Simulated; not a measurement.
A series of calculations on SnH3Cl2F

### Relaxation

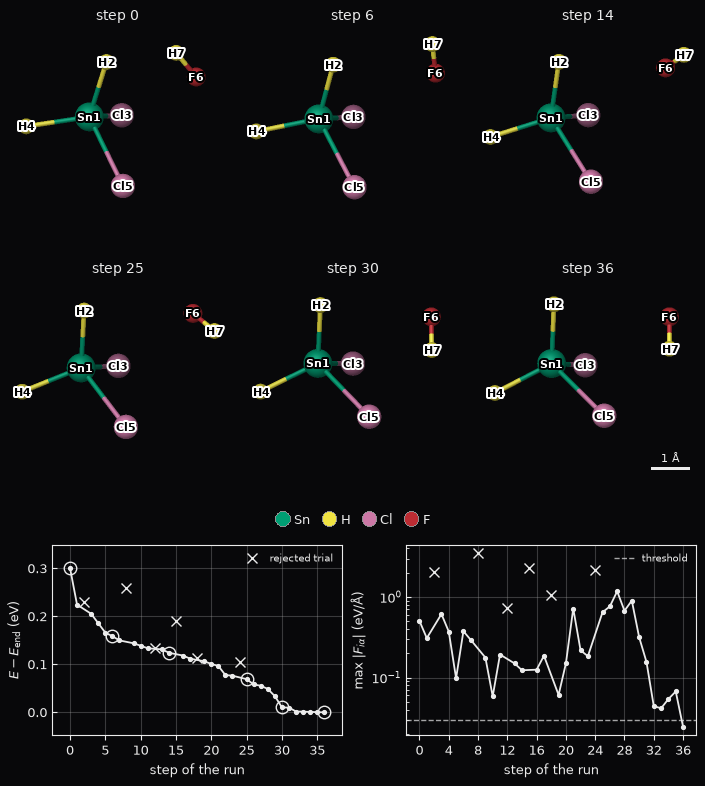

Frames of a relaxation of SnH$_{3}$Cl$_{2}$F, marked on the history of the run. A ball-and-stick model, seen from a free direction.

The run was meant to prepare an end point of a later path (reaction) calculation, from a guessed geometry; whether the relaxed structure still is that end point isn't judged here.

Method: RHF/def2-SVP.

Input file:
```yaml
crystal:
  periodic: [false, false, false]
  atoms:
    - { symbol: Sn, position_ang: [-0.098332, 0.188114, -0.110007] }
    - { symbol: H, position_ang: [0.033212, 0.017719, 1.602726] }
    - { symbol: Cl, position_ang: [2.04521, 0.302118, -1.034868] }
    - { symbol: H, position_ang: [-0.939918, 1.565181, -0.624183] }
    - { symbol: Cl, position_ang: [-1.219725, -1.671527, -0.974863] }
    - { symbol: F, position_ang: [1.274855, -2.056181, 1.484816] }
    - { symbol: H, position_ang: [0.951397, -1.517225, 2.139479] }
basis:
  gaussian: { orbitals: def2-SVP }
hamiltonian:
  xc: hf
relax:
  f_tol: 0.03
  max_steps: 50
```

Command:
```bash
dft run input.yaml --threads 1 --pin off --max-ram 2048MiB --backend cpu --events-out ev --progress --plain --runs-dir out
```

Question: Describe the path.

Answer: The energy falls by 0.301 eV in 30 accepted moves (36 points after the start). The largest force component goes from 0.5 to 0.025 eV/Å. The line search rejected the trial steps at points 2, 8, 12, 15, 18, 24 of the run, counted from 0. H7 moves most after the best rigid fit: 1.30 Å. By element the largest moves are H 1.30 Å, Cl 0.69 Å, F 0.42 Å, Sn 0.28 Å. Near-neighbour distances that change, for instance: Sn1–H2 1.726 → 1.686 Å, Sn1–Cl5 2.337 → 2.369 Å. Among the angles between lasting bonds that change: H2–Sn1–H4 114.8° → 118.1°, Cl3–Sn1–Cl5 109.4° → 106.4°. From step 0 to 6: H7 moves most (0.62 Å), energy −0.142 eV. From step 6 to 14: H7 moves most (0.52 Å), energy −0.034 eV. From step 14 to 25: H7 moves most (0.55 Å), energy −0.055 eV. From step 25 to 30: H7 moves most (0.65 Å), energy −0.059 eV. From step 30 to 36: H7 moves most (0.14 Å), energy −0.010 eV.

```
step  E − E(0), eV  largest force component, eV/Å      note
   0        0.0000                         0.5044          
   1       -0.0766                         0.3089          
   2       -0.0711                         2.0255  rejected
   3       -0.0957                         0.6134          
   4       -0.1154                         0.3725          
   5       -0.1349                         0.0981          
   6       -0.1424                         0.3763          
   7       -0.1512                         0.2940          
   8       -0.0417                         3.4705  rejected
   9       -0.1572                         0.1772          
  10       -0.1623                         0.0586          
  11       -0.1676                         0.1934          
  13       -0.1698                         0.1497          
  14       -0.1769                         0.1234          
  15       -0.1098                         2.2903  rejected
  17       -0.1892                         0.1868          
  18       -0.1886                         1.0491  rejected
  20       -0.2002                         0.1504          
  21       -0.2045                         0.7197          
  22       -0.2234                         0.2177          
  24       -0.1958                         2.1604  rejected
  25       -0.2320                         0.6466          
  26       -0.2430                         0.7640          
  28       -0.2524                         0.6750          
  29       -0.2674                         0.9016          
  31       -0.2914                         0.1568          
  32       -0.2994                         0.0443          
  33       -0.2997                         0.0416          
  35       -0.3007                         0.0673          
  36       -0.3012                         0.0245
```

Limits of the set-up: Hartree-Fock leaves out electron correlation.

### Relaxation

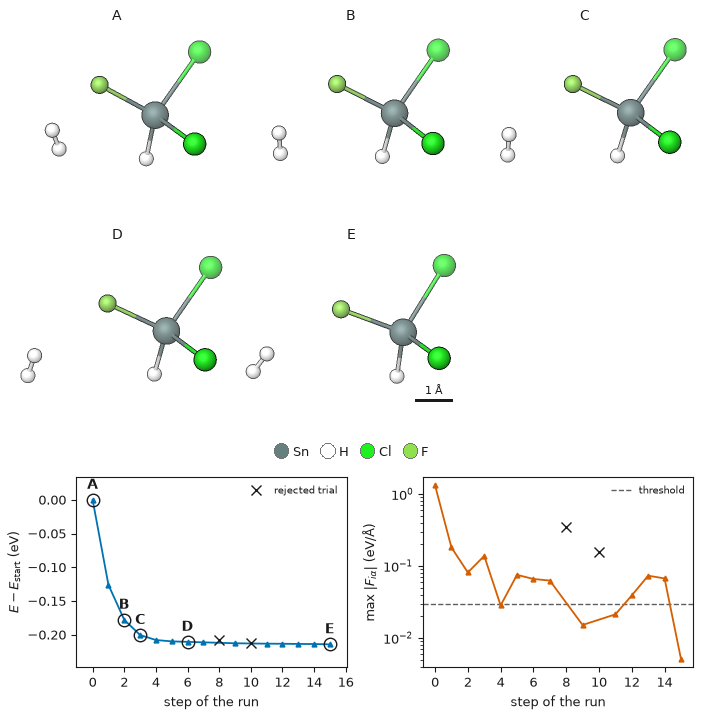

Frames of a relaxation of SnH3Cl2F, marked on the history of the run. A ball-and-stick model, seen from a free direction.

The run was meant to prepare an end point of a later path (reaction) calculation, from a guessed geometry; whether the relaxed structure still is that end point isn't judged here.

Computed with RHF/def2-SVP. (no spin polarisation; force threshold 0.03 eV/Å; at most 50 steps)

What happens along the run?

Answer. The energy falls by 0.214 eV in 13 accepted moves (15 points after the start). The largest force component goes from 1.3 to 0.0051 eV/Å. The line search rejected the trial steps at points 8, 10 of the run, counted from 0. The forces were under the threshold at step 4 (counted from 0), but the run went on from there. The atom that moves furthest after the best rigid fit is an H atom (1.11 Å). Largest moves by element: H 1.11 Å, Sn 0.39 Å, Cl 0.36 Å, F 0.29 Å. Some distances before and after: H–H 0.711 → 0.747 Å, F–Sn 1.888 → 1.907 Å, H–Sn 1.678 → 1.682 Å. Bond angles that change, for instance: H–Sn–F 116.8° → 109.3°. From step 0 to 2: an H atom moves most (0.39 Å), energy −0.178 eV. From step 2 to 3: an H atom moves most (0.19 Å), energy −0.023 eV. From step 3 to 6: an H atom moves most (0.33 Å), energy −0.010 eV. From step 6 to 15: H atoms move most (0.26 Å), energy −0.004 eV.

Limits of the set-up: Hartree-Fock leaves out electron correlation.

### Path

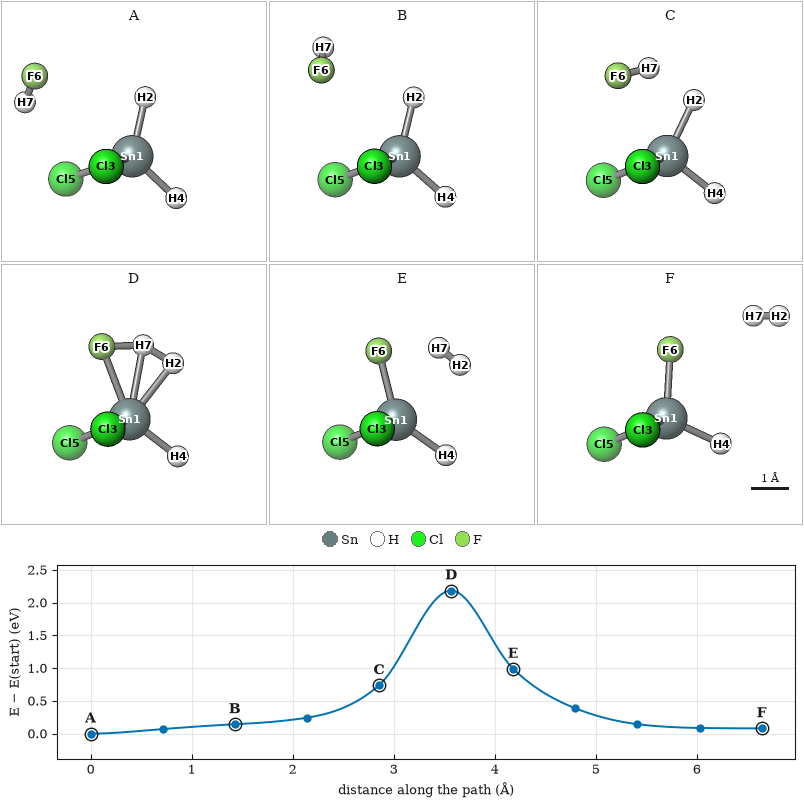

NEB run on SnH$_{3}$Cl$_{2}$F, made up at the start of SnH$_{2}$Cl$_{2}$ and HF. Images are numbered from 0 (start) to 10 (end). Frames A to F are images 0, 2, 4, 5, 6, 10. A ball-and-stick model, seen from a free direction.

All numbers below come from an electronic-structure code, RHF/def2-SVP. Run with 9 movable images; climbing image; force threshold 0.03 eV/Å; iteration limit 60; starting path through a guess of the saddle point.

### Describe the mechanism and the energy profile.

Breaking: F6–H7 (0.91 → 1.18 at the top → 2.63 Å), Sn1–H2 (1.69 → 2.02 at the top → 4.41 Å). Forming: H2–H7 (3.33 → 0.98 at the top → 0.75 Å), Sn1–F6 (3.47 → 2.13 at the top → 1.91 Å). The highest point, image 5, lies 2.18 eV above the start and 2.11 eV above the end; the end is at +0.08 eV relative to the start. The band converged in 15 iterations. The largest component of the band force went from 87 to 0.017 eV/Å. The climbing image converged on the top of the path. Its vibrational analysis gives 2 imaginary modes over 30i cm⁻¹, so it isn't confirmed as a transition state.

Limits of the set-up: the start holds two separate molecules, 2.5 Å apart at their closest, whose relative position is a soft coordinate and is computed without a dispersion correction; Hartree-Fock leaves out electron correlation.

Run times: 4 timed runs behind this took 42 s to 5.4 min of wall time each, on one thread of Arm Neoverse V1. The hosts were shared, so the times are rough. The program was a development build.
